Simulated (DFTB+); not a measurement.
# DFTB1 run of C3H7O+ (SMILES CC(C)=[OH+])

Aim: the energy change on altering one bond length of C3H7O+ at DFTB1, from 2 runs. 

Program for the calculation: DFTB+ 25.1.

5 further runs of the same task are left out: 5 set aside as unsound or not needed.

### 1 The structure to begin with

C3H7O+ has 11 atoms, charge +1, and is taken as a singlet. As SMILES, `CC(C)=[OH+]`. The coordinates come from a GFN2-xTB relaxation.

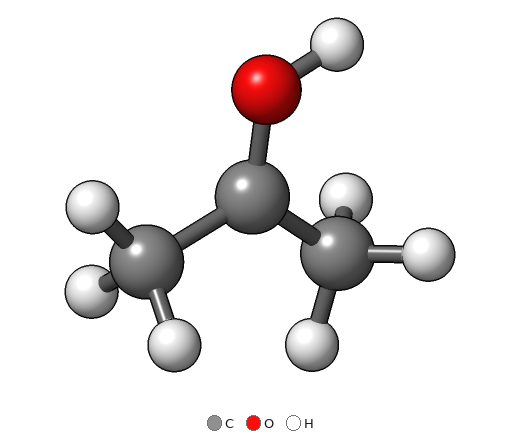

Viewed from a chosen angle; carbon grey, oxygen red, hydrogen white.

### 2 Energy and forces at DFTB1

input.xyz

```xyz
11

C     -0.399350     1.159620    -0.667210
C     -0.159140    -0.213250    -0.242280
C      0.605490    -0.507090     0.970250
O     -0.643210    -1.133090    -0.971570
H     -0.984190     1.202750    -1.583550
H     -0.906210     1.714010     0.127360
H      0.552830     1.679180    -0.806410
H      0.941840     0.391170     1.479810
H      1.476280    -1.125630     0.731000
H      0.007680    -1.106400     1.663970
H     -0.492040    -2.061260    -0.701370
```

dftb_in.hsd

```
Geometry = xyzFormat {
  <<< "input.xyz"
}

Hamiltonian = DFTB {
  SCC = No
  SlaterKosterFiles = Type2FileNames {
    Prefix = "slakos/"
    Separator = ""
    Suffix = ".spl"
    LowerCaseTypeName = Yes
  }
  MaxAngularMomentum = {
    C = "p"
    O = "p"
    H = "s"
  }
  Charge = 1
  Filling = Fermi {
    Temperature [Kelvin] = 300
  }
}

Analysis = {
  PrintForces = Yes
}

Options = {
  WriteResultsTag = Yes
}

InputVersion = 25.1
```

The run is started by

```bash
$ dftb+ > run.log
```

Standard output:

```text
|  DFTB+ development version (commit: a23bfb2)

Reading input file 'dftb_in.hsd'
Parser version: 14

--------------------------------------------------------------------------------
Reading SK-files:
./slakos/cc.spl
./slakos/co.spl
./slakos/ch.spl
./slakos/oo.spl
./slakos/oh.spl
./slakos/hh.spl
Done.

Processed input in HSD format written to 'dftb_pin.hsd'

Starting initialization...
--------------------------------------------------------------------------------
WARNING!
-> Dipole printed for a charged system : origin dependent quantity
OpenMP threads:              1
Chosen random seed:          203642583
Current stacksize:           unlimited
Mode:                        Static calculation
Self consistent charges:     No
Spin polarisation:           No
Nr. of up electrons:            12.000000
Nr. of down electrons:          12.000000
Periodic boundaries:         No
Electronic solver:           Relatively robust
Electronic temperature:              0.950045E-03 H      0.258520E-01 eV
Included shells:             C:  s, p
                             O:  s, p
                             H:  s
Extra options:
                             Mulliken analysis
                             Force calculation
Force type                   original

--------------------------------------------------------------------------------

***  Geometry step: 0

Total Energy:                      -10.9545349793 H         -298.0881 eV
Extrapolated to 0K:                -10.9545349793 H         -298.0881 eV
Total Mermin free energy:          -10.9545349793 H         -298.0881 eV
Force related energy:              -10.9545349793 H         -298.0881 eV

--------------------------------------------------------------------------------
--------------------------------------------------------------------------------
--------------------------------------------------------------------------------
Missing                                +       0.00 (100.0%)       0.00 (100.0%)
Total                                  =       0.00 (100.0%)       0.00 (100.0%)
--------------------------------------------------------------------------------
```

detailed.out:

```text
Fermi distribution function

 Total charge:     1.00000000

 Atomic gross charges (e)
 Atom           Charge
    1      -0.23563629
    2       0.68470564
    3      -0.23635307
    4      -0.23971788
    5       0.08985914
    6       0.11520331
    7       0.11537503
    8       0.08969860
    9       0.11434693
   10       0.11395047
   11       0.38856812

Nr. of electrons (up):     24.00000000
Atom populations (up)
 Atom       Population
    1       4.23563629
    2       3.31529436
    3       4.23635307
    4       6.23971788
    5       0.91014086
    6       0.88479669
    7       0.88462497
    8       0.91030140
    9       0.88565307
   10       0.88604953
   11       0.61143188

l-shell populations (up)
 Atom Sh.   l       Population
    1   1   0       1.25625727
    1   2   1       2.97937902
    2   1   0       1.10831655
    2   2   1       2.20697781
    3   1   0       1.25594057
    3   2   1       2.98041250
    4   1   0       1.69629885
    4   2   1       4.54341903
    5   1   0       0.91014086
    6   1   0       0.88479669
    7   1   0       0.88462497
    8   1   0       0.91030140
    9   1   0       0.88565307
   10   1   0       0.88604953
   11   1   0       0.61143188

Orbital populations (up)
 Atom Sh.   l   m       Population  Label
    1   1   0   0       1.25625727  s
    1   2   1  -1       0.97934528  p_y
    1   2   1   0       0.99798698  p_z
    1   2   1   1       1.00204677  p_x
    2   1   0   0       1.10831655  s
    2   2   1  -1       0.83828856  p_y
    2   2   1   0       0.74817246  p_z
    2   2   1   1       0.62051680  p_x
    3   1   0   0       1.25594057  s
    3   2   1  -1       1.00478275  p_y
    3   2   1   0       0.98000337  p_z
    3   2   1   1       0.99562638  p_x
    4   1   0   0       1.69629885  s
    4   2   1  -1       1.23777579  p_y
    4   2   1   0       1.66884217  p_z
    4   2   1   1       1.63680108  p_x
    5   1   0   0       0.91014086  s
    6   1   0   0       0.88479669  s
    7   1   0   0       0.88462497  s
    8   1   0   0       0.91030140  s
    9   1   0   0       0.88565307  s
   10   1   0   0       0.88604953  s
   11   1   0   0       0.61143188  s

Fermi level:                        -0.1959165458 H           -5.3312 eV
Band energy:                       -11.2018334982 H         -304.8174 eV
TS:                                  0.0000000000 H            0.0000 eV
Band free energy (E-TS):           -11.2018334982 H         -304.8174 eV
Extrapolated E(0K):                -11.2018334982 H         -304.8174 eV
Output electrons (q):     24.0000000000

Energy H0:                         -11.2018334982 H         -304.8174 eV
Total Electronic energy:           -11.2018334982 H         -304.8174 eV
Repulsive energy:                    0.2472985189 H            6.7293 eV
Total energy:                      -10.9545349793 H         -298.0881 eV
Extrapolated to 0:                 -10.9545349793 H         -298.0881 eV
Total Mermin free energy:          -10.9545349793 H         -298.0881 eV
Force related energy:              -10.9545349793 H         -298.0881 eV

Non-constrained calculation

Non-SCC calculation

Total Forces
    1      0.000192514236      0.009851595204     -0.000330866250
    2     -0.003814467944     -0.012814337861     -0.005277784414
    3      0.003322807609     -0.009307577891      0.005263337707
    4     -0.002350425560      0.009205981493     -0.004042590011
    5     -0.002069392594      0.001136989864     -0.003246021444
    6     -0.003106424414     -0.000141620042      0.001926920639
    7      0.002978456672     -0.000285352069     -0.001981399167
    8      0.000757576515      0.004492878533      0.001139987002
    9      0.001867370637     -0.000290710233     -0.002331619270
   10     -0.002953748068     -0.000228960822      0.000699007580
   11      0.005175732912     -0.001618886175      0.008181027628

Maximal derivative component:        0.128143E-01 au

Warning: dipole moment is not defined absolutely!
Dipole moment:   -0.13202264   -1.03775117   -0.17451538 au
Dipole moment:   -0.33556809   -2.63770059   -0.44357389 Debye
```

Wall time 0.04 s (1 thread of AMD EPYC 9R45 (Zen 5), shared host).

### 3 The distorted shape, same level

start.gen

```
11 C
C O H
   1  1     -0.685019      1.003744     -0.625448
   2  1     -0.444809     -0.369126     -0.200518
   3  1      0.319821     -0.662966      1.012012
   4  2     -0.928879     -1.288966     -0.929808
   5  3     -1.269859      1.046874     -1.541788
   6  3     -1.191879      1.558134      0.169122
   7  3      0.552830      1.679180     -0.806410
   8  3      0.656171      0.235294      1.521572
   9  3      1.190611     -1.281506      0.772762
  10  3     -0.277989     -1.262276      1.705732
  11  3     -0.777709     -2.217136     -0.659608
```

Changes to dftb_in.hsd since step 2:

```diff
@@ -1,3 +1,3 @@
-Geometry = xyzFormat {
-  <<< "input.xyz"
+Geometry = GenFormat {
+  <<< "start.gen"
 }
@@ -31,2 +31,4 @@
 
-InputVersion = 25.1
+ParserOptions = {
+  ParserVersion = 14
+}
```

The run is started by

```bash
$ dftb+ > run.log
```

Standard output:

```text
|  DFTB+ development version (commit: a23bfb2)

Reading input file 'dftb_in.hsd'
Parser version: 14

--------------------------------------------------------------------------------
Reading SK-files:
./slakos/cc.spl
./slakos/co.spl
./slakos/ch.spl
./slakos/oo.spl
./slakos/oh.spl
./slakos/hh.spl
Done.

Processed input in HSD format written to 'dftb_pin.hsd'

Starting initialization...
--------------------------------------------------------------------------------
WARNING!
-> Dipole printed for a charged system : origin dependent quantity
OpenMP threads:              1
Chosen random seed:          203642636
Current stacksize:           unlimited
Mode:                        Static calculation
Self consistent charges:     No
Spin polarisation:           No
Nr. of up electrons:            12.000000
Nr. of down electrons:          12.000000
Periodic boundaries:         No
Electronic solver:           Relatively robust
Electronic temperature:              0.950045E-03 H      0.258520E-01 eV
Included shells:             C:  s, p
                             O:  s, p
                             H:  s
Extra options:
                             Mulliken analysis
                             Force calculation
Force type                   original

--------------------------------------------------------------------------------

***  Geometry step: 0

Total Energy:                      -10.9189757174 H         -297.1204 eV
Extrapolated to 0K:                -10.9189757174 H         -297.1204 eV
Total Mermin free energy:          -10.9189757174 H         -297.1204 eV
Force related energy:              -10.9189757174 H         -297.1204 eV

--------------------------------------------------------------------------------
--------------------------------------------------------------------------------
--------------------------------------------------------------------------------
Missing                                +       0.00 (100.0%)       0.00 (100.0%)
Total                                  =       0.00 (100.0%)       0.00 (100.0%)
--------------------------------------------------------------------------------
```

detailed.out:

```text
Fermi distribution function

 Total charge:     1.00000000

 Atomic gross charges (e)
 Atom           Charge
    1      -0.19715244
    2       0.68187446
    3      -0.23633896
    4      -0.23610584
    5       0.09844579
    6       0.12026346
    7       0.06229657
    8       0.08974059
    9       0.11442863
   10       0.11347974
   11       0.38906799

Nr. of electrons (up):     24.00000000
Atom populations (up)
 Atom       Population
    1       4.19715244
    2       3.31812554
    3       4.23633896
    4       6.23610584
    5       0.90155421
    6       0.87973654
    7       0.93770343
    8       0.91025941
    9       0.88557137
   10       0.88652026
   11       0.61093201

l-shell populations (up)
 Atom Sh.   l       Population
    1   1   0       1.28817233
    1   2   1       2.90898011
    2   1   0       1.10636746
    2   2   1       2.21175808
    3   1   0       1.25603332
    3   2   1       2.98030564
    4   1   0       1.69610121
    4   2   1       4.54000463
    5   1   0       0.90155421
    6   1   0       0.87973654
    7   1   0       0.93770343
    8   1   0       0.91025941
    9   1   0       0.88557137
   10   1   0       0.88652026
   11   1   0       0.61093201

Orbital populations (up)
 Atom Sh.   l   m       Population  Label
    1   1   0   0       1.28817233  s
    1   2   1  -1       0.96372363  p_y
    1   2   1   0       0.99716613  p_z
    1   2   1   1       0.94809034  p_x
    2   1   0   0       1.10636746  s
    2   2   1  -1       0.83517775  p_y
    2   2   1   0       0.75070085  p_z
    2   2   1   1       0.62587948  p_x
    3   1   0   0       1.25603332  s
    3   2   1  -1       1.00484773  p_y
    3   2   1   0       0.97993671  p_z
    3   2   1   1       0.99552120  p_x
    4   1   0   0       1.69610121  s
    4   2   1  -1       1.23691401  p_y
    4   2   1   0       1.66879299  p_z
    4   2   1   1       1.63429763  p_x
    5   1   0   0       0.90155421  s
    6   1   0   0       0.87973654  s
    7   1   0   0       0.93770343  s
    8   1   0   0       0.91025941  s
    9   1   0   0       0.88557137  s
   10   1   0   0       0.88652026  s
   11   1   0   0       0.61093201  s

Fermi level:                        -0.2012586650 H           -5.4765 eV
Band energy:                       -11.1504634254 H         -303.4195 eV
TS:                                  0.0000000000 H            0.0000 eV
Band free energy (E-TS):           -11.1504634254 H         -303.4195 eV
Extrapolated E(0K):                -11.1504634254 H         -303.4195 eV
Output electrons (q):     24.0000000000

Energy H0:                         -11.1504634254 H         -303.4195 eV
Total Electronic energy:           -11.1504634254 H         -303.4195 eV
Repulsive energy:                    0.2314877080 H            6.2991 eV
Total energy:                      -10.9189757174 H         -297.1204 eV
Extrapolated to 0:                 -10.9189757174 H         -297.1204 eV
Total Mermin free energy:          -10.9189757174 H         -297.1204 eV
Force related energy:              -10.9189757174 H         -297.1204 eV

Non-constrained calculation

Non-SCC calculation

Total Forces
    1      0.074694644645      0.046379716896     -0.010572751142
    2      0.001701680111     -0.007818800511     -0.005721849675
    3      0.003007146556     -0.009548424346      0.005766315185
    4     -0.002661174753      0.009644364721     -0.005412506249
    5      0.000135171133      0.003075260434     -0.006122343117
    6      0.000532715161      0.003172454546      0.002508516854
    7     -0.082013910882     -0.047316601960      0.011523789434
    8      0.000776413454      0.004504856551      0.001117217155
    9      0.001897100470     -0.000276949200     -0.002324461215
   10     -0.002903287646     -0.000301854973      0.000777373814
   11      0.004833501751     -0.001514022159      0.008460698955

Maximal derivative component:        0.820139E-01 au

Warning: dipole moment is not defined absolutely!
Dipole moment:   -0.75104915   -1.36986609   -0.09984867 au
Dipole moment:   -1.90897668   -3.48185257   -0.25379003 Debye
```

Wall time 0.04 s (1 thread of AMD EPYC 9R45 (Zen 5), shared host).

### 4 What came out

At DFTB1:

| quantity | value |
| --- | --- |
| first shape: total energy | -10.95453 Eh |
| first shape: HOMO energy | -8.29 eV |
| first shape: LUMO energy | -2.37 eV |
| first shape: HOMO–LUMO gap | 5.91 eV |
| first shape: largest force on an atom | 0.739 eV/Å |
| distorted shape: total energy | -10.91898 Eh |
| distorted shape: HOMO energy | -8.29 eV |
| distorted shape: LUMO energy | -2.66 eV |
| distorted shape: HOMO–LUMO gap | 5.63 eV |
| distorted shape: largest force on an atom | 4.905 eV/Å |
| energy change with the C1–H7 bond stretched from 1.094 to 1.422 Å | 0.968 eV |

What this shows: With the C1–H7 bond stretched from 1.094 to 1.422 Å the energy rises by 0.97 eV (22.3 kcal/mol). The first shape isn't relaxed at this level, so the change isn't measured from a minimum. The largest force (first shape) is 0.74 eV/Å: the shape isn't a stationary point for this species at this level. Mulliken charges (first shape) run from -0.24 on O4 to +0.68 on C2.
